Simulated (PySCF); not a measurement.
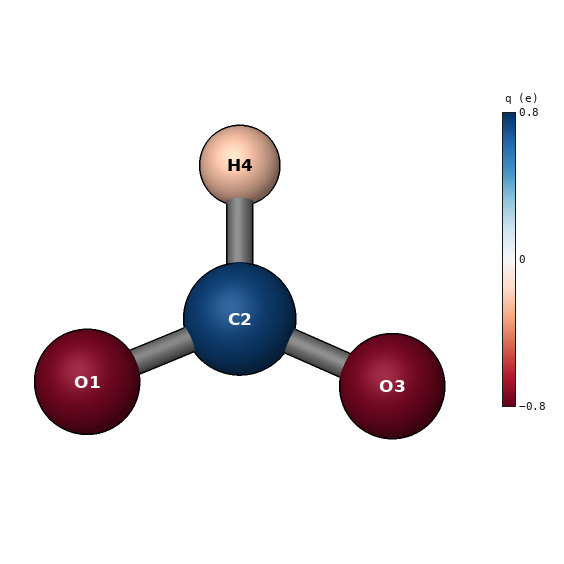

Atoms are coloured by their ESP-fitted charges. The species has charge −1 and is a spin singlet. The computed structure is the end point of a GFN2-xTB optimisation. No frequency run is at hand to confirm it as a minimum. Properties computed with PBE0/pcSseg-1, gas phase (PySCF 2.14.0).

List the ESP-fitted charges.

| atom | value (e) |
| --- | --- |
| O1 | −0.76 |
| C2 | 0.75 |
| O3 | −0.76 |
| H4 | −0.23 |

The PBE0/pcSseg-1 NMR shielding run behind this (4 atoms in its input) took 2 s of wall time on one thread (processor not recorded).
